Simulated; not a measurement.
C4H9NS: several calculations on one system

## 1. Relaxation

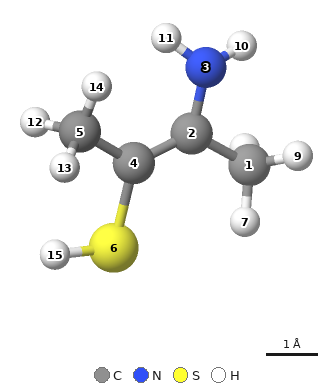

C$_{4}$H$_{9}$NS, before the relaxation. A ball-and-stick model, seen at a tilt.

The run was meant to prepare an end point of a later path (torsion) calculation, from a guessed geometry; whether the relaxed structure still is that end point isn't judged here.

Method: RKS PBE-D4/6-31G.

The input:
```yaml
crystal:
  periodic: [false, false, false]
  atoms:
    - { symbol: C, position_ang: [-0.6414, -1.411, 1.354] }
    - { symbol: C, position_ang: [0.0736, -0.6006, 0.2778] }
    - { symbol: "N", position_ang: [1.0976, -1.3254, -0.2794] }
    - { symbol: C, position_ang: [-0.1553, 0.6794, -0.1059] }
    - { symbol: C, position_ang: [0.5832, 1.4482, -1.1237] }
    - { symbol: S, position_ang: [-1.621, 1.5376, 0.5449] }
    - { symbol: H, position_ang: [-1.2681, -0.7373, 2.0052] }
    - { symbol: H, position_ang: [-1.3075, -2.0862, 0.8608] }
    - { symbol: H, position_ang: [0.0133, -1.8866, 2.0361] }
    - { symbol: H, position_ang: [1.0117, -2.3324, -0.1505] }
    - { symbol: H, position_ang: [1.3519, -1.0693, -1.1995] }
    - { symbol: H, position_ang: [0.03, 1.5997, -2.0144] }
    - { symbol: H, position_ang: [0.7848, 2.4713, -0.7228] }
    - { symbol: H, position_ang: [1.5057, 0.9933, -1.3492] }
    - { symbol: H, position_ang: [-1.4804, 2.6687, -0.1039] }
basis:
  gaussian: { orbitals: "6-31G" }
hamiltonian:
  xc: pbe
  dispersion: d4
relax:
  f_tol: 0.015
  max_steps: 40
```

Run as
```bash
dft run input.yaml --threads 1 --pin off --max-ram 2048MiB --backend cpu --events-out ev --progress --plain --runs-dir out
```

Question: What does the optimiser find from here?

Answer: Over 14 accepted moves (15 points after the start) the energy falls by 14.3 kcal/mol. Largest force component: 3 eV/Å at the start, 0.0057 eV/Å at the end. The line search rejected the trial step at point 6 of the run, counted from 0. H15 moves most after the best rigid fit: 1.17 Å. By element the largest moves are H 1.17 Å, S 0.24 Å, C 0.16 Å, N 0.11 Å. Some distances before and after: S6–H15 1.312 → 1.400 Å, C5–H14 1.053 → 1.108 Å, C1–H9 1.058 → 1.107 Å, C1–H8 1.069 → 1.106 Å. Bond angles that change, for instance: C2–N3–H10 114.1° → 120.2°, H8–C1–H9 113.5° → 107.4°, C2–N3–H11 115.7° → 121.7°. Among other motions, groups turn about C4–S6 by about 65°. The run took 94 s on 1 thread of Arm Neoverse V1 (shared host), peak memory 0.14 GiB.

The structure at the end:

```xyz
15

C    -0.7538   -1.3230    1.2925
C     0.0107   -0.5925    0.2146
N     1.0292   -1.3541   -0.3563
C    -0.2506    0.6835   -0.2106
C     0.5545    1.3951   -1.2661
S    -1.7802    1.5513    0.3661
H    -1.3983   -0.6334    1.8532
H    -1.3913   -2.1168    0.8612
H    -0.0525   -1.8076    1.9985
H     1.2917   -2.2411    0.0533
H     1.5504   -1.0283   -1.1596
H     0.1499    1.2491   -2.2877
H     0.5693    2.4840   -1.0848
H     1.6102    1.0593   -1.2645
H    -1.1611    2.6240    1.0195
```

After the run, drawn alike:

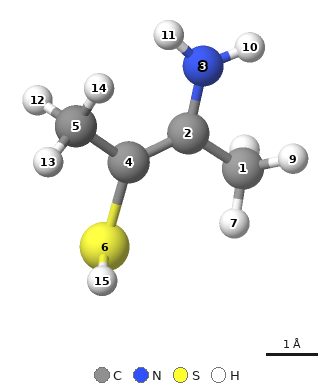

## 2. Relaxation

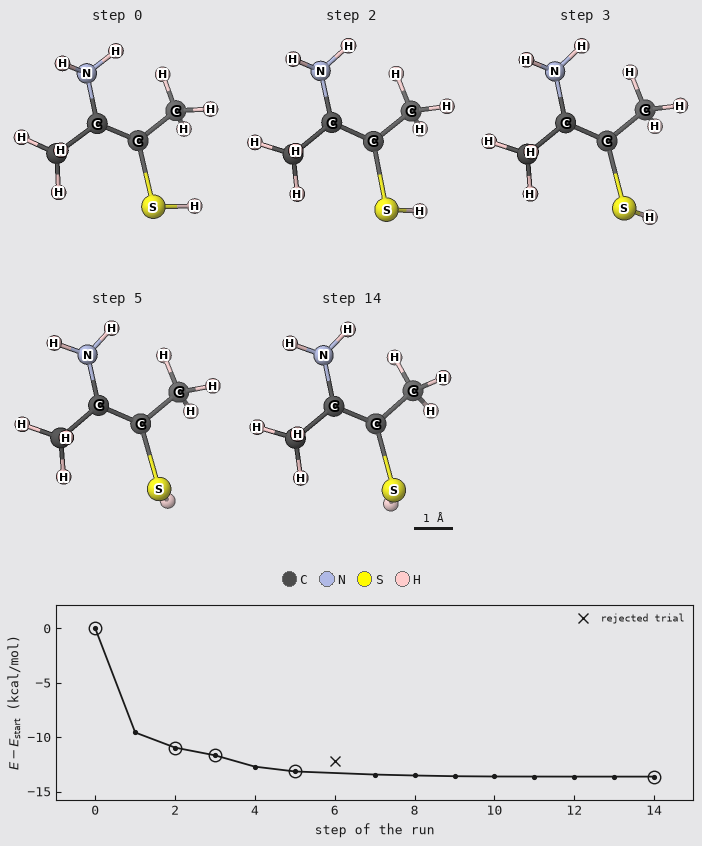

Frames of a relaxation of C₄H₉NS, marked on the history of the run. Style: ball-and-stick. Shown at a tilt.

The run was meant to prepare an end point of a later path (torsion) calculation, from a guessed geometry; whether the relaxed structure still is that end point isn't judged here.

Computed with RKS PBE-D4/6-31G.

Input file:
```yaml
crystal:
  periodic: [false, false, false]
  atoms:
    - { symbol: C, position_ang: [-0.6414, -1.411, 1.354] }
    - { symbol: C, position_ang: [0.0736, -0.6006, 0.2778] }
    - { symbol: "N", position_ang: [-0.79449, -0.24871, -0.72568] }
    - { symbol: C, position_ang: [1.38687, -0.27261, 0.20179] }
    - { symbol: C, position_ang: [2.05479, 0.47884, -0.87596] }
    - { symbol: S, position_ang: [2.45818, -0.62047, 1.62994] }
    - { symbol: H, position_ang: [-1.2681, -0.7373, 2.0052] }
    - { symbol: H, position_ang: [-1.3075, -2.0862, 0.8608] }
    - { symbol: H, position_ang: [0.0133, -1.8866, 2.0361] }
    - { symbol: H, position_ang: [-1.77612, -0.2761, -0.45422] }
    - { symbol: H, position_ang: [-0.55247, 0.56232, -1.23607] }
    - { symbol: H, position_ang: [2.33031, 1.46114, -0.59047] }
    - { symbol: H, position_ang: [3.01348, -0.03553, -1.12981] }
    - { symbol: H, position_ang: [1.45782, 0.51297, -1.74271] }
    - { symbol: H, position_ang: [3.57143, -0.1121, 1.15841] }
basis:
  gaussian: { orbitals: "6-31G" }
hamiltonian:
  xc: pbe
  dispersion: d4
relax:
  f_tol: 0.015
  max_steps: 40
```

Launched with:
```bash
dft run input.yaml --threads 1 --pin off --max-ram 2048MiB --backend cpu --events-out ev --progress --plain --runs-dir out
```

### What happens along the run?

After 13 accepted moves (14 points after the start) the energy has fallen by 13.6 kcal/mol. The largest force component goes from 2.3 to 0.011 eV/Å. The line search rejected the trial step at point 6 of the run, counted from 0. The atom that moves furthest after the best rigid fit is H15 (1.19 Å). By element the largest moves are H 1.19 Å, S 0.24 Å, C 0.16 Å, N 0.12 Å. Among the contacts that change: S6–H15 1.312 → 1.400 Å, C5–H14 1.053 → 1.108 Å, C5–H12 1.059 → 1.109 Å, C1–H9 1.058 → 1.098 Å. Bond angles that change, for instance: C2–N3–H10 114.1° → 120.2°, C2–N3–H11 115.7° → 121.7°, H8–C1–H9 113.5° → 108.7°. Among other motions, groups turn about C4–S6 by about 65°. From step 0 to 2: H15 moves most (0.38 Å), energy −11.0 kcal/mol. From step 2 to 3: H15 moves most (0.20 Å), energy −0.71 kcal/mol. From step 3 to 5: H15 moves most (0.40 Å), energy −1.48 kcal/mol. From step 5 to 14: H15 moves most (0.30 Å), energy −0.48 kcal/mol.

## 3. Path

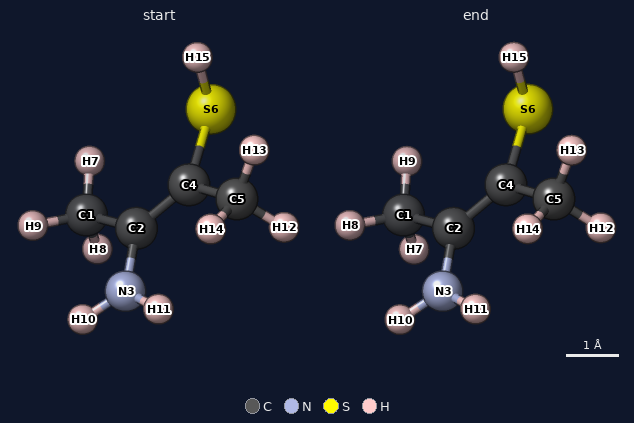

The two relaxed end points of a path for C₄H₉NS. The picture is a ball-and-stick view, seen from a free direction.

These are results of RKS PBE-D4/6-31G, not measurements.

Input
```yaml
crystal:
  periodic: [false, false, false]
  atoms:
    - { symbol: C, position_ang: [-0.750385, -1.318962, 1.298626] }
    - { symbol: C, position_ang: [0.011235, -0.591871, 0.21636] }
    - { symbol: "N", position_ang: [1.028235, -1.355193, -0.354778] }
    - { symbol: C, position_ang: [-0.2512, 0.682851, -0.212027] }
    - { symbol: C, position_ang: [0.551121, 1.391115, -1.271866] }
    - { symbol: S, position_ang: [-1.779212, 1.552441, 0.365924] }
    - { symbol: H, position_ang: [-1.393362, -0.62765, 1.858885] }
    - { symbol: H, position_ang: [-1.388952, -2.114139, 0.871402] }
    - { symbol: H, position_ang: [-0.047189, -1.801373, 2.004257] }
    - { symbol: H, position_ang: [1.291826, -2.24095, 0.056851] }
    - { symbol: H, position_ang: [1.547338, -1.031948, -1.160472] }
    - { symbol: H, position_ang: [0.143852, 1.241991, -2.291947] }
    - { symbol: H, position_ang: [0.566377, 2.4806, -1.094004] }
    - { symbol: H, position_ang: [1.606852, 1.055384, -1.272069] }
    - { symbol: H, position_ang: [-1.158437, 2.627103, 1.014357] }
basis:
  gaussian: { orbitals: "6-31G" }
hamiltonian:
  xc: pbe
  dispersion: d4
neb:
  order_check: false
  images: 7
  f_tol: 0.05
  max_iterations: 31
  initial_path: idpp
  final_atoms:
    - { symbol: C, position_ang: [-0.75889598, -1.31886463, 1.29361231] }
    - { symbol: C, position_ang: [-0.01467645, -0.59869508, 0.19479731] }
    - { symbol: "N", position_ang: [0.92105666, -1.39920594, -0.45811646] }
    - { symbol: C, position_ang: [-0.21928235, 0.70508461, -0.17369968] }
    - { symbol: C, position_ang: [0.56601793, 1.40061747, -1.25491654] }
    - { symbol: S, position_ang: [-1.65485601, 1.64476439, 0.51991715] }
    - { symbol: H, position_ang: [-1.46248097, -2.06336595, 0.87707504] }
    - { symbol: H, position_ang: [-0.04842758, -1.86206433, 1.94583796] }
    - { symbol: H, position_ang: [-1.33216607, -0.61254098, 1.90814901] }
    - { symbol: H, position_ang: [1.14837561, -2.31547494, -0.09453064] }
    - { symbol: H, position_ang: [1.41702732, -1.07608177, -1.27826528] }
    - { symbol: H, position_ang: [0.09909066, 1.30411321, -2.25588864] }
    - { symbol: H, position_ang: [0.65097919, 2.48184215, -1.04837835] }
    - { symbol: H, position_ang: [1.60013798, 1.00782732, -1.31988196] }
    - { symbol: H, position_ang: [-0.93380094, 2.65144346, 1.17378776] }
```

Launched with:
```bash
dft run input.yaml --threads 1 --pin off --max-ram 2048MiB --backend cpu --events-out ev --progress --plain --runs-dir out
```

Question: Predict the minimum-energy path and its barrier.

Answer: The barrier is about 4.85 kJ/mol in both directions, with image 4 at the top; the ends have the same energy. The motion is a rotation about the C1–C2 bond by about 120°. No bond forms or breaks between the ends. The band is converged. At the top, the vibrational analysis gives one imaginary mode (148i cm⁻¹), as a transition state must have.

Energies of the converged images:

```csv
image,path (Å),E (kJ/mol)
0,0.00,0.00
1,0.48,0.64
2,0.96,2.21
3,1.45,4.06
4,1.93,4.85
5,2.37,4.23
6,2.80,2.39
7,3.23,0.64
8,3.66,0.00
```

The geometry at the top of the path:

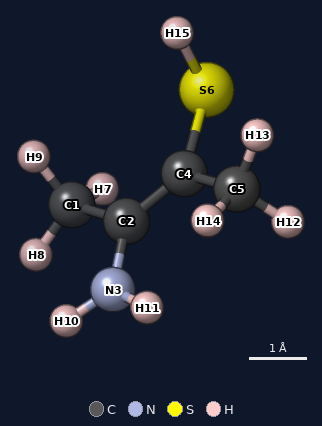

Cost: 3.6 min on 1 thread of Arm Neoverse V1, on a shared host, peak memory 0.14 GiB.
